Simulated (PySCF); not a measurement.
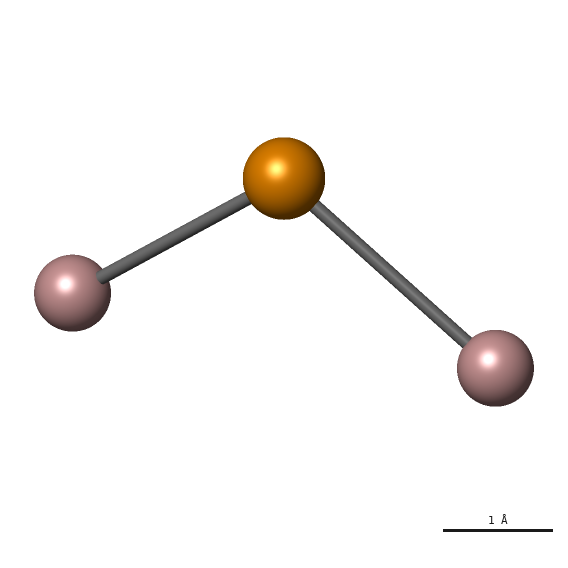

Every bond is drawn as one stick, whatever its order. Colours: tellurium orange, gallium pink.

Computed geometry: PBE0/def2-TZVP with core potentials optimisation.

What is the molecular formula?

Ga₂Te, 3 atoms: 2 gallium and 1 tellurium.

Which point group does it belong to?

C2v.

Count the bonded pairs by element.

2 Ga–Te. Sticks follow a distance rule.

The parts below concern this one geometry. Atoms keep their numbers from picture to picture.

Shape

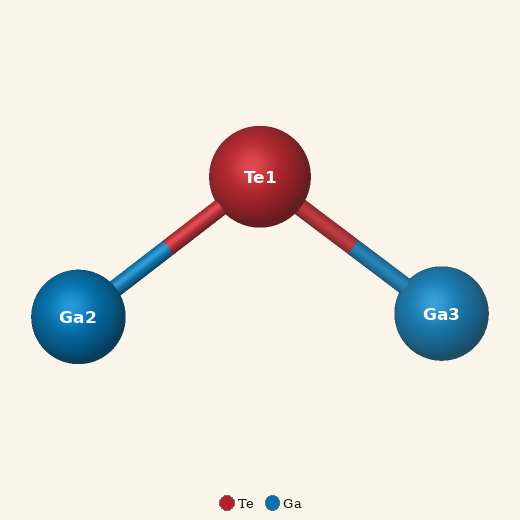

Numbered structure.

Estimate the angles Ga2–Te1–Ga3.

```json
{"angle": "Ga2–Te1–Ga3", "degrees": "106.1"}
```

Dipole moment

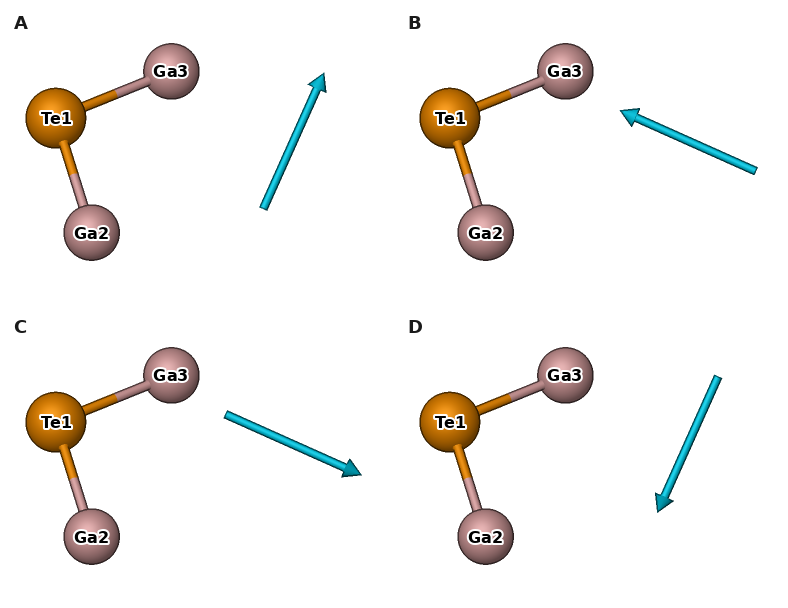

The same molecule four times, each with an arrow. Properties computed with RKS-based PBE0, Te def2-TZVP with ECP28, Ga def2-TZVP; scalar-relativistic core potentials; density fitting (PySCF 2.14.0).

Which arrow points along the dipole moment, from the negative to the positive end?

C. The dipole moment is 1.85 D; it points from the side of Te1 to the side of Ga2, Ga3 (the outermost atoms at the two ends).

Charges

The questions are on Mulliken charges. Method: RKS-based PBE0, Te def2-TZVP with ECP28, Ga def2-TZVP; scalar-relativistic core potentials; density fitting (PySCF 2.14.0).

List the Mulliken charges.

| atom | value (e) |
| --- | --- |
| Te1 | −0.44 |
| Ga2 | 0.22 |
| Ga3 | 0.22 |

Vibrations

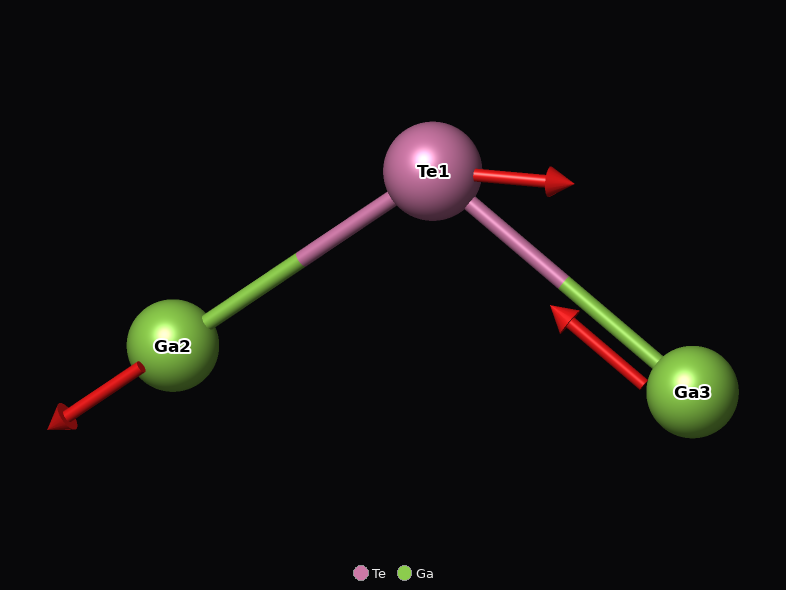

The arrows show one normal mode. Harmonic vibrations computed with RKS-based PBE0, Te def2-TZVP with ECP28, Ga def2-TZVP; scalar-relativistic core potentials; density fitting (PySCF 2.14.0) at a stationary point of the same level.

Describe the motion.

Mostly out-of-phase stretching of 2 Ga–Te bonds.

Estimate its harmonic wavenumber.

206 cm⁻¹, infrared intensity 78 km/mol; it is mode 3 of 3 counted from the lowest.

Mulliken values depend strongly on the basis set and can even reverse the polarity of a bond.

Time and hardware: the PySCF run behind this (3 atoms in its input) took 40 s of wall time on 4 threads (processor not recorded).
